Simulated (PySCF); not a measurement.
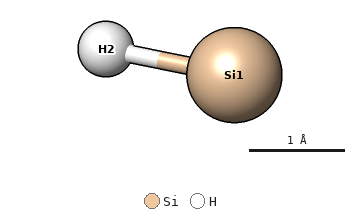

Figure 1. The structure (ball-and-stick view, seen at a tilt; atoms are numbered from 1 in the order of the input).

**Single-point calculation, with input and output: SiH (charge +1)**

System: SiH, charge +1.
Method: UHF/cc-pvtz-dk, ccsd(t) (PySCF 2.14.0).

The run did not end well.

**Input**
```python
from pyscf import gto, scf, cc

mol = gto.M(
    atom='Si 0 0 0; H 0 0 1.535',
    basis='cc-pvtz-dk',
    charge=1,
    spin=0,
    verbose=4,
)
mf = scf.UHF(mol)
mf = mf.sfx2c1e()
mf = mf.density_fit(auxbasis='def2-universal-jkfit')
mf.kernel()
mycc = cc.CCSD(mf, frozen=7)
mycc.kernel()
mycc.ccsd_t()
mf.dip_moment()
print('orbital energies (hartree):', [e[max(0, n-3):n+3].round(4) for e, n in zip(mf.mo_energy, mol.nelec)])
```

Command:
```bash
python input.py
```

**Output**
```
PySCF version 2.14.0

[INPUT] verbose = 4
[INPUT] num. atoms = 2
[INPUT] num. electrons = 14
[INPUT] charge = 1
[INPUT] spin (= nelec alpha-beta = 2S) = 0
[INPUT] symmetry False subgroup None
[INPUT] Mole.unit = angstrom
[INPUT] Symbol           X                Y                Z      unit          X                Y                Z       unit  Magmom
[INPUT]  1 Si     0.000000000000   0.000000000000   0.000000000000 AA    0.000000000000   0.000000000000   0.000000000000 Bohr   0.0
[INPUT]  2 H      0.000000000000   0.000000000000   1.535000000000 AA    0.000000000000   0.000000000000   2.900729601207 Bohr   0.0

nuclear repulsion = 4.82637195627362
number of shells = 15
number of NR pGTOs = 75
number of NR cGTOs = 48
basis = cc-pvtz-dk
ecp = {}

******** <class 'pyscf.df.df_jk.DFsfX2C1eUHF'> ********
method = DFsfX2C1eUHF
initial guess = minao
damping factor = 0
level_shift factor = 0
DIIS = <class 'pyscf.scf.diis.CDIIS'>
diis_start_cycle = 1
diis_space = 8
diis_damp = 0
SCF conv_tol = 1e-09
SCF conv_tol_grad = None
SCF max_cycles = 50
direct_scf = False
number electrons alpha = 7  beta = 7

******** <class 'pyscf.x2c.sfx2c1e.SpinFreeX2CHelper'> ********
approx = 1e
xuncontract = 1
Set gradient conv threshold to 3.16228e-05
******** <class 'pyscf.df.df.DF'> ********
auxbasis = def2-universal-jkfit
init E= -289.74145237773
  alpha nocc = 7  HOMO = -0.256194561735421  LUMO = -0.064889811452224
  beta  nocc = 7  HOMO = -0.255320635143951  LUMO = -0.064889811452224
  HOMO = -0.255320635144  LUMO = -0.0648898114522  gap/eV = 5.18189
cycle= 1 E= -289.731816138585  delta_E= 0.00964  |g|= 0.174  |ddm|= 0.661
  alpha nocc = 7  HOMO = -0.686368803707007  LUMO = -0.298389566798542
  beta  nocc = 7  HOMO = -0.686336617492349  LUMO = -0.298389566798542
  HOMO = -0.686336617492  LUMO = -0.298389566799  gap/eV = 10.55658
cycle= 2 E= -289.765244543683  delta_E= -0.0334  |g|= 0.041  |ddm|= 0.372
  alpha nocc = 7  HOMO = -0.663340437079333  LUMO = -0.259334976397693
  beta  nocc = 7  HOMO = -0.663350007959176  LUMO = -0.259334976397693
  HOMO = -0.663340437079  LUMO = -0.259334976398  gap/eV = 10.99355
cycle= 3 E= -289.76638370745  delta_E= -0.00114  |g|= 0.00916  |ddm|= 0.0671
  alpha nocc = 7  HOMO = -0.660809211977557  LUMO = -0.254740428890399
  beta  nocc = 7  HOMO = -0.660820433607518  LUMO = -0.254740428890399
  HOMO = -0.660809211978  LUMO = -0.25474042889  gap/eV = 11.04969
cycle= 4 E= -289.766472956701  delta_E= -8.92e-05  |g|= 0.00184  |ddm|= 0.0183
  alpha nocc = 7  HOMO = -0.661055155179343  LUMO = -0.254963161963951
  beta  nocc = 7  HOMO = -0.661062015290244  LUMO = -0.254963161963951
  HOMO = -0.661055155179  LUMO = -0.254963161964  gap/eV = 11.05033
cycle= 5 E= -289.766477734693  delta_E= -4.78e-06  |g|= 0.000234  |ddm|= 0.00448
  alpha nocc = 7  HOMO = -0.661151487502719  LUMO = -0.25501434748711
  beta  nocc = 7  HOMO = -0.661155645037113  LUMO = -0.25501434748711
  HOMO = -0.661151487503  LUMO = -0.255014347487  gap/eV = 11.05155
cycle= 6 E= -289.766477820205  delta_E= -8.55e-08  |g|= 2.8e-05  |ddm|= 0.000779
  alpha nocc = 7  HOMO = -0.661151476844191  LUMO = -0.255016955625613
  beta  nocc = 7  HOMO = -0.661153890338361  LUMO = -0.255016955625613
  HOMO = -0.661151476844  LUMO = -0.255016955626  gap/eV = 11.05148
cycle= 7 E= -289.766477821625  delta_E= -1.42e-09  |g|= 9.5e-06  |ddm|= 9.09e-05
  alpha nocc = 7  HOMO = -0.66115179928001  LUMO = -0.255016662914165
  beta  nocc = 7  HOMO = -0.661153056366522  LUMO = -0.255016662914165
  HOMO = -0.66115179928  LUMO = -0.255016662914  gap/eV = 11.05150
cycle= 8 E= -289.766477821853  delta_E= -2.28e-10  |g|= 5.5e-06  |ddm|= 2.38e-05
  alpha nocc = 7  HOMO = -0.661151929930866  LUMO = -0.255016660028675
  beta  nocc = 7  HOMO = -0.661152793902153  LUMO = -0.255016660028675
  HOMO = -0.661151929931  LUMO = -0.255016660029  gap/eV = 11.05150
```

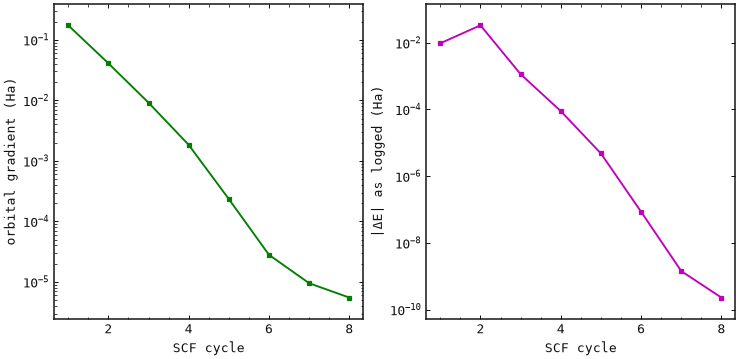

Figure 2. Convergence of the self-consistent field: orbital gradient and size of the energy change against the SCF cycle. The run ended after 8 cycles.

```
Extra cycle  E= -289.766477821915  delta_E= -6.22e-11  |g|= 4.15e-06  |ddm|= 7.95e-06
converged SCF energy = -289.766477821915  <S^2> = 1.0092132e-09  2S+1 = 1

******** <class 'pyscf.cc.dfuccsd.UCCSD'> ********
CC2 = 0
CCSD nocc = (np.int64(0), np.int64(0)), nmo = (41, 41)
frozen orbitals 7
max_cycle = 50
direct = 0
conv_tol = 1e-07
conv_tol_normt = 1e-06
diis_space = 6
diis_start_cycle = 0
diis_start_energy_diff = 1e+09
ValueError: All chunk dimensions must be positive (all chunk dimensions must be positive)
```

**Outcome**

| quantity | value |
| --- | --- |
| outcome | ended with an error |
| SCF energy | −289.766478 hartree |
| hardware | 1 CPU thread, shared host |
| wall time | 0.77 s |

Some settings of this run were drawn to be unusual or wrong. The run ended with an error: “All chunk dimensions must be positive (all chunk dimensions must be positive)”
